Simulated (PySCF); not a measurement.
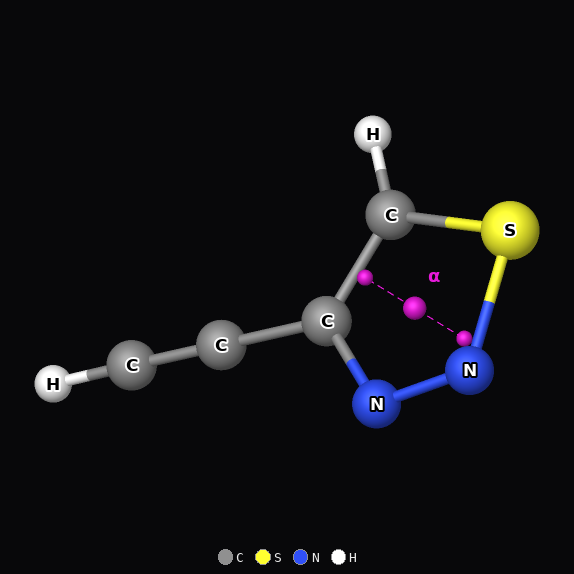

The small points mark where nucleus-independent chemical shifts (NICS) were computed: at the centre of each lettered ring and 1 Å above and below it. Computed geometry: GFN2-xTB optimisation. No frequency run is at hand to confirm it as a minimum. Properties computed with GIAO PBE0/pcSseg-1 NMR shielding, non-relativistic, gas phase (PySCF 2.14.0).

Give NICS(0), NICS(1) and the out-of-plane component NICS(1)zz for each ring (means of the two sides).

| ring | members | NICS(0) | NICS(1) | NICS(1)zz |
| --- | --- | --- | --- | --- |
| α | C2N2S | −13.2 | −13.6 | −32.8 |

Values in ppm.

**What do the values say about the ring currents?**

Ring α: diatropic, as in an aromatic ring. NICS is one index among several.

Run time: the PBE0/pcSseg-1 NMR shielding run behind this (9 atoms in its input) took 11 s on one thread of Arm Neoverse V1, with a peak memory of 0.64 GiB. The host was shared with other jobs, which can slow a run.
